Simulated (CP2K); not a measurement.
# 50SiO₂–25CaO–25Al₂O₃ (mol %) glass: pair distribution functions

A 50SiO₂–25CaO–25Al₂O₃ (mol %) glass at 2.70 g/cm³. The cell comes from a melt at 4000 K, run with the pair potential of Pedone and co-workers (2006) and cooled to 300 K at 60 K/ps. After that cell and atoms were relaxed with PBE in CP2K. g(r) compares the number of pairs at each distance with that of a uniform spread of atoms, here smoothed by 0.07 Å. Other pairs aren't drawn.

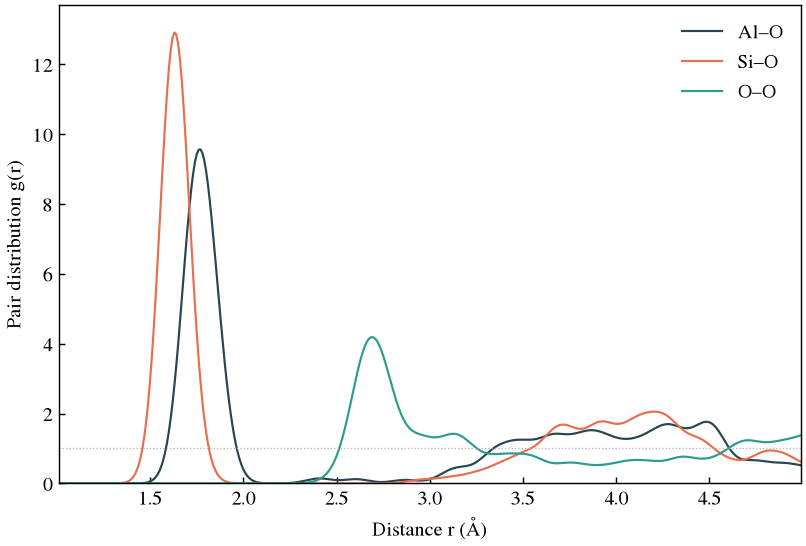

The Al–O bonds average 1.78 Å, with a spread of 0.05 Å, and no Al–O pair lies between 1.91 and 2.41 Å, so neighbours can be counted without a choice of cutoff: every Al atom has four. The Si–O bonds average 1.64 Å, with a spread of 0.04 Å, and no Si–O pair lies between 1.77 and 2.95 Å, so neighbours can be counted without a choice of cutoff: every Si atom has four. The curves end at 5.0 Å, half the width of the periodic box.

Unless a measurement is named, the values are calculated.

Measured cost: 4.1 min on 4 MPI ranks of Arm Neoverse V1, shared host (CP2K, relaxation, PBE, CaAl2Si2O8, 78 atoms, k-mesh 1×1×1, basis TZVP-UZH).
